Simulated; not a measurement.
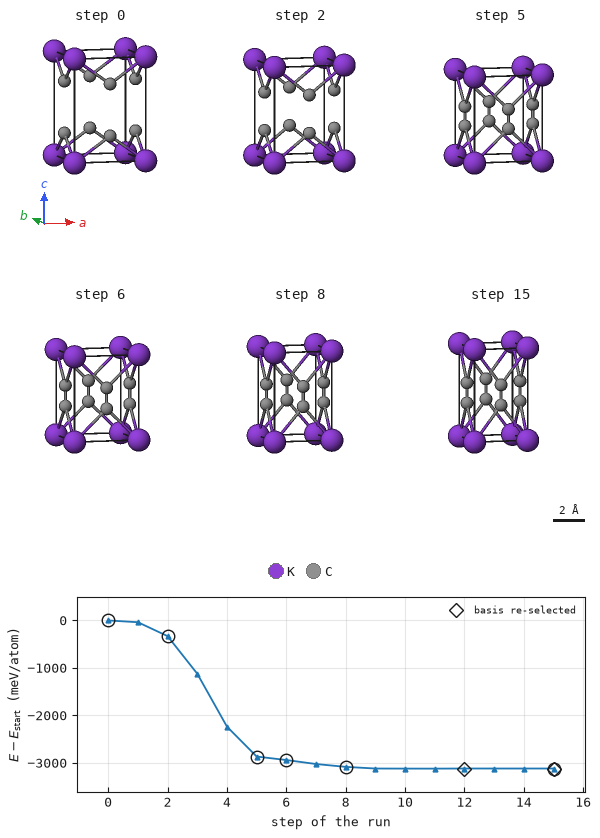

Frames of a relaxation of solid KC₄ (a generated structure, set up in P4/mmm), marked on the history of the run. A ball-and-stick model of the cell of the calculation, seen slightly off an axis.

These are results of DFT PBE, scalar-relativistic, plane waves, PAW, not measurements.

Input file:
```yaml
crystal:
  lattice:
    - [4.78571043, 0.0, 0.0]
    - [0.0, 4.78571043, 0.0]
    - [0.0, 0.0, 6.7680166]
  atoms:
    - { symbol: K, position: [0.0, 0.0, 0.0], spin: 0.12 }
    - { symbol: C, position: [0.5, 0.0, 0.25], spin: 1.99 }
    - { symbol: C, position: [0.0, 0.5, 0.75], spin: 1.99 }
    - { symbol: C, position: [0.5, 0.0, 0.75], spin: 1.99 }
    - { symbol: C, position: [0.0, 0.5, 0.25], spin: 1.99 }
basis:
  ecutwfc: 420
kpoints:
  mp_grid: { grid: [8, 8, 6] }
hamiltonian:
  xc: pbe
scf:
  occupations: { method: gaussian, width: 0.1 }
output:
  forces: true
  stress: true
  eigenvalues: true
  populations: true
  write_density: true
  write_potential: true
  elf: true
  volumetric_format: npy
magnetization:
  spin_polarized: true
relax:
  adjacent_minimum: "off"
  f_tol: 0.01
  max_steps: 80
  cell: { stress_tol: 0.05 }
```

Launched with:
```bash
dft run input.yaml --threads 1 --pin off --max-ram 2560MiB --backend cpu --events-out ev --progress --plain --runs-dir out
```

What happens along the run?

Answer. The largest moves relative to the cell, 0.84 Å, are those of C2, C3, C4 and C5. C2 goes along +c. K stays in place. Cell: a = b 4.786 → 3.570 Å (−25.4 %), c 6.768 → 6.015 Å (−11.1 %). Volume −50.6 %. Near-neighbour distances that change, for instance: C2–C4 3.384 → 1.322 Å, K1–K1 4.786 → 3.570 Å, K1–C2 2.931 → 2.948 Å. New near contacts form: C2–C4 (3.38 → 1.32 Å), C3–C5 (3.38 → 1.32 Å). Bond angles that change, for instance: K1–C4–K1 109.5° → 74.5°. The space group stays P4/mmm (No. 123). After 13 accepted moves (15 points after the start) the energy has fallen by 3117 meV per atom. Largest force component: 0.17 eV/Å at the start, 0.0012 eV/Å at the end. Pressure: −0.59 GPa at the start and −0.02 GPa at the end. The SCF was repeated twice at an unchanged geometry on a basis and grid sized afresh for the cell, which shifted the energy by 2.3 meV per atom at most. The program noted that the starting moments weren't kept. The run may lie on a higher electronic state than the lowest, so the end point isn't shown to be the ground-state structure. The run took 6.2 min on 1 thread of Arm Neoverse V2 (shared host), peak memory 0.59 GiB. Energy changes below include the shifts from bases selected anew. From step 0 to 2: C atoms move most (0.31 Å), volume −12.0 %, energy −330 meV per atom. From step 2 to 5: C atoms move most (0.48 Å), volume −14.7 %, energy −2535 meV per atom. From step 5 to 6: C atoms move most (0.05 Å), volume −10.7 %, energy −73.1 meV per atom. From step 6 to 8: C atoms move most (0.05 Å), volume −16.9 %, energy −144 meV per atom. From step 8 to 15: C atoms move most (0.02 Å), volume −11.2 %, energy −34.5 meV per atom.

| step | E − E(0), meV/atom | largest force component, eV/Å | pressure, GPa | volume, Å³/atom | note |
| --- | --- | --- | --- | --- | --- |
| 0 | 0.00 | 0.1665 | -0.59 | 31.002 |  |
| 1 | -37.14 | 0.3350 | -1.09 | 29.291 |  |
| 2 | -330.27 | 2.8228 | -8.23 | 27.284 |  |
| 3 | -1121.79 | 6.0945 | -12.38 | 25.543 |  |
| 4 | -2235.70 | 6.9768 | -12.93 | 24.307 |  |
| 5 | -2865.42 | 2.3439 | -0.10 | 23.269 |  |
| 6 | -2938.54 | 2.4516 | -5.57 | 20.774 |  |
| 7 | -3022.51 | 0.4696 | -2.31 | 18.754 |  |
| 8 | -3082.63 | 0.3366 | -0.98 | 17.255 |  |
| 9 | -3117.35 | 0.1575 | -0.30 | 15.598 |  |
| 10 | -3118.89 | 0.1407 | 0.38 | 15.280 |  |
| 11 | -3119.34 | 0.0002 | -0.02 | 15.436 |  |
| 12 | -3117.01 | 0.0059 | -0.21 | 15.436 | same geometry, new basis |
| 13 | -3117.18 | 0.0095 | -0.08 | 15.365 |  |
| 14 | -3117.25 | 0.0007 | 0.00 | 15.328 |  |
| 15 | -3117.11 | 0.0012 | -0.02 | 15.328 | same geometry, new basis |
